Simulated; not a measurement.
## Single-point calculation of AlBr3

- system: AlBr3, SMILES [Br][Al]([Br])[Br]
- method: RKS PBE-D4/def2-SVP

The geometry comes from this level: PBE0-D4/def2-TZVPP.

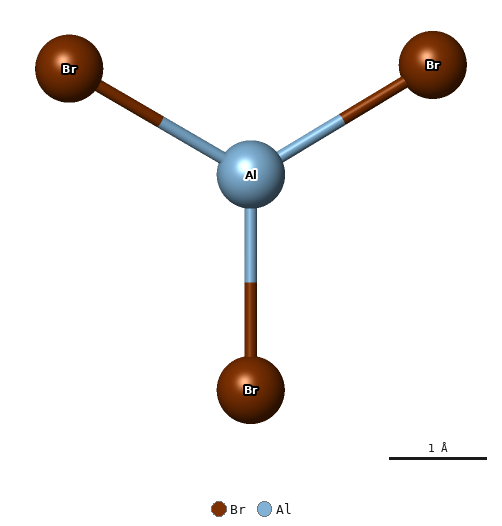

The input geometry (ball-and-stick view, seen at a tilt). Sticks mark near contacts. Bond lengths as drawn: Al–Br 2.23 Å.

**Input file**
```yaml
crystal:
  periodic: [false, false, false]
  atoms:
    - { symbol: Br, position_ang: [-1.82738669, -1.27630963, -0.00218607] }
    - { symbol: Al, position_ang: [0.00061672, -0.00098679, -0.00026888] }
    - { symbol: Br, position_ang: [2.01912523, -0.94625707, 0.00527051] }
    - { symbol: Br, position_ang: [-0.18994526, 2.21978349, -0.00366556] }
basis:
  gaussian: { orbitals: def2-SVP }
hamiltonian:
  xc: pbe
  dispersion: d4
```

Hardware: 4 threads of Intel Xeon @ 2.50GHz (Skylake/Cascade Lake), 189 GiB of memory available, shared host.

Launched with:
```bash
dft run input.yaml --threads 4 --pin off --max-ram 10240MiB --backend cpu --events-out ev --progress --plain --runs-dir out
```

**What the program printed**
```
Engine: dft, x86_64-unknown-linux-gnu
Functional definition: PBE
  parameter kappa = 0.804
  parameter beta = 0.06672455060314922
  exchange = pbe_x(kappa = kappa, mu = beta*pi^2/3)
  correlation = pbe_c(beta = beta)
1228 factors; their error is unknown
mean field evaluation 1: about -216678.1601 eV, gradient 1.6e1 eV
mean field evaluation 2: about -216678.1057 eV, gradient 1.4e1 eV
mean field evaluation 4: about -216678.7575 eV, gradient 8.7e-1 eV
mean field evaluation 8: about -216678.5881 eV, gradient 1.4e-3 eV
mean field -216678.58814373 eV, -7962.7912442601 hartree, gradient 3.2e-5 eV, S^2 0.000000; 0 other end points of the search recorded, 0 dependent functions left out
reference -216678.58817669 eV, -7962.7912454713 hartree; 59, 59 occupied and 55, 55 virtual orbitals, 1228 factors
Total energy: -216678.75514609 eV, -7962.7973814837 hartree
```

**Results in brief**

```tsv
quantity	value
outcome	converged
total energy	−216678.7551 eV
mean-field energy	−216678.5882 eV
SCF solution under orbital rotations	stable
wall time	5 s (CPU time 6 s)
peak memory	0.18 GiB
```
